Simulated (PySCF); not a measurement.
# C2H8O2Si, SMILES `CO[SiH2]OC`: electronic structure

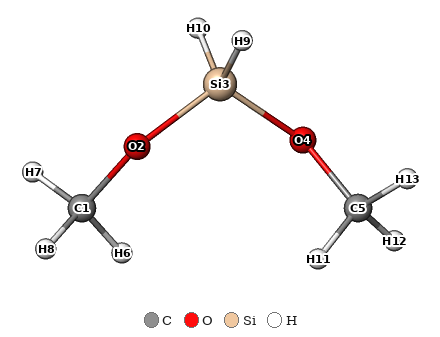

The molecule, with its atoms numbered as below. No frequency check shows the geometry to be a minimum.

Geometry (Å), atoms numbered from 1:

```
C1       2.0232   -0.8907    0.2109
O2       1.2817    0.0665   -0.4866
Si3     -0.0001    0.9392   -0.0001
O4      -1.2817    0.0663    0.4868
C5      -2.0231   -0.8908   -0.2110
H6       1.3740   -1.5972    0.7342
H7       2.6734   -0.4069    0.9439
H8       2.6385   -1.4330   -0.5089
H9      -0.1932    1.6765   -1.2379
H10      0.1932    1.6761    1.2386
H11     -1.3739   -1.5971   -0.7346
H12     -2.6383   -1.4333    0.5087
H13     -2.6733   -0.4068   -0.9439
```

Part 1: Bonding charge

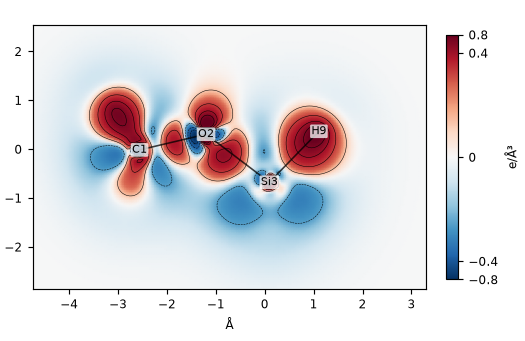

Deformation density (molecule less spherical, spin-averaged free atoms) in the plane of C1, O2, Si3 and H9; colour scale in e/Å³, logarithmic beyond ±0.1; red: gain, blue: loss.

Computed with PySCF, ωB97X/def2-TZVP, geometry: GFN2-xTB.

> How much density has each bond in this plane gained at its critical point, relative to the free atoms?

Si3–H9: +0.27 e/Å³ at the bond critical point (bond length 1.45 Å, Mayer order 1.0). O2–Si3: +0.12 e/Å³ at the bond critical point (bond length 1.62 Å, Mayer order 1.2); up to 0.6 Å beside the axis the gain reaches +0.44 e/Å³. C1–O2: +0.09 e/Å³ at the bond critical point (bond length 1.40 Å, Mayer order 0.9); up to 0.6 Å beside the axis the gain reaches +0.34 e/Å³. In all, 3.3 electrons gather in the regions of gain relative to the promolecule. A small or negative value marks a very polar bond, one between electron-rich atoms, whose free-atom densities already overlap strongly, a long bond to a heavier atom, or a closed-shell contact such as a hydrogen bond.

> Where do the Hirshfeld charges lie?

The highest Hirshfeld charge is on Si3 (+0.45 e), the lowest on O2 and O4 (−0.23 e).

Part 2: Bond critical points

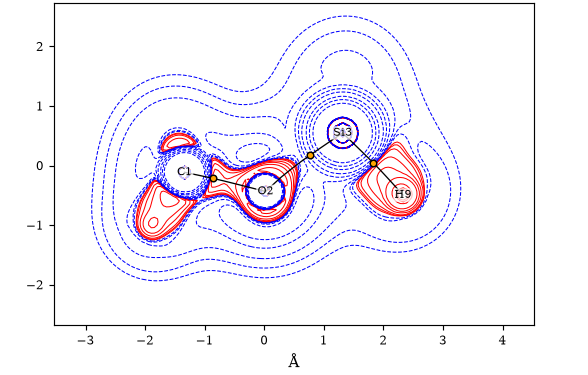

Negative Laplacian of the density (−∇²ρ) in the plane of C1, O2, Si3 and H9 (solid red lines positive, dashed blue lines negative, contours at ±0.02 to ±8 a.u.), with bond paths and bond critical points (dots).

> At which bond critical points in this plane is charge locally concentrated, and at which depleted?

Concentrated (∇²ρ < 0): C1–O2 (−0.49 a.u.). Depleted (∇²ρ > 0): O2–Si3 (+0.90 a.u., H = −0.050); Si3–H9 (+0.17 a.u., H = −0.086). A positive Laplacian with clearly negative H marks a strongly polar covalent bond, whose critical point lies close to the core of the less electronegative atom.

> Where along C1–O2 does the critical point lie?

0.48 Å from C1 and 0.92 Å from O2.

Part 3: Electrostatic potential

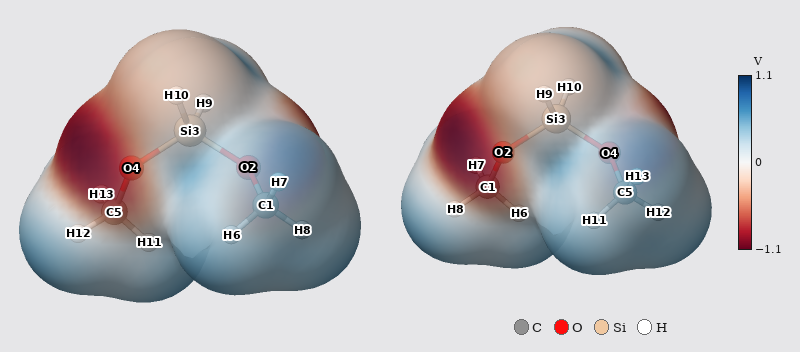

Electrostatic potential on the surface of electron density 0.001 a.u. (back view left, front view right).

> Where are the extremes of the potential on the surface?

Highest: 0.57 V, 1.3 Å from H12, and at like points elsewhere. Lowest: −1.09 V, 1.8 Å from O4, and at like points elsewhere. Further minima include 0.23 V, near H7 (1.63 Å) and H6 (1.72 Å), over C1 (2.0 Å), and at like points elsewhere. The surface is sampled at points, so like sites can differ by a few per cent and only the strongest of them is named.

Part 4: In an electric field

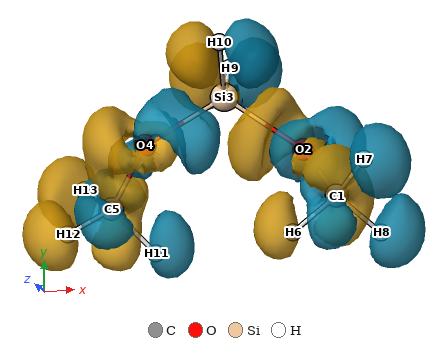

Change of the electron density in a uniform field of 0.21 V/Å, surfaces at ±0.002 e/Å³ (yellow: gain, teal: loss).

PySCF calculation, ωB97X/def2-TZVP, gas phase; geometry: GFN2-xTB. A basis without diffuse functions makes polarisabilities too small.

> Along which Cartesian direction does the field point?

Along +x: electrons gather on the −x side, against the field.

> What dipole is induced, and what polarisability does it imply?

The induced dipole is 0.60 D (along the field); α along this axis, from the fields in both directions, is 59 bohr³ (8.7 Å³).

> Which atoms gain and lose the most charge?

Electrons gather most on H13 (Hirshfeld charge changes by −0.006 e) and leave H7 most (+0.006 e); 0.063 electrons are displaced in all.

Part 5: Removing or adding an electron

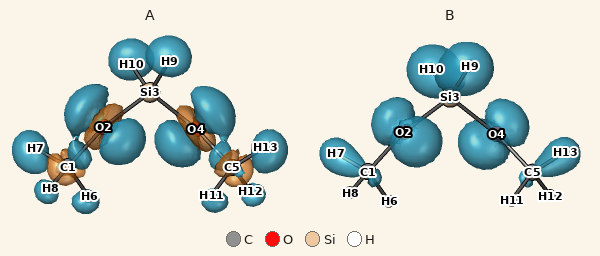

The Fukui function f⁻ from two separate SCF calculations and the density of the HOMO, at ±0.03 e/Å³ (light blue positive, orange negative).

PySCF calculation, ωB97X/def2-TZVP, gas phase; geometry: GFN2-xTB.

> Which panel is which, and how good is the frozen-orbital picture?

A is f⁻ (it has negative regions), B the HOMO density. The HOMO lies on O2 and O4 (22 % each), Si3 (15 %) and H9 and H10 (10 % each); f⁻ (Hirshfeld-condensed) is largest on O2 and O4 (0.15 each), Si3 (0.13) and H9 and H10 (0.09 each); the vertical ionisation energy is 10.67 eV (the stability of the cation's solution wasn't checked). Relaxation shifts 18 % of the electron between atoms. The orbital energy is −10.70 eV.

Time and hardware: 3 timed runs behind this (inputs of 13 atoms) needed 18 to 86 s of wall time each, on one thread of Intel Xeon 6975P-C (Granite Rapids). The hosts were shared, so the times are rough.
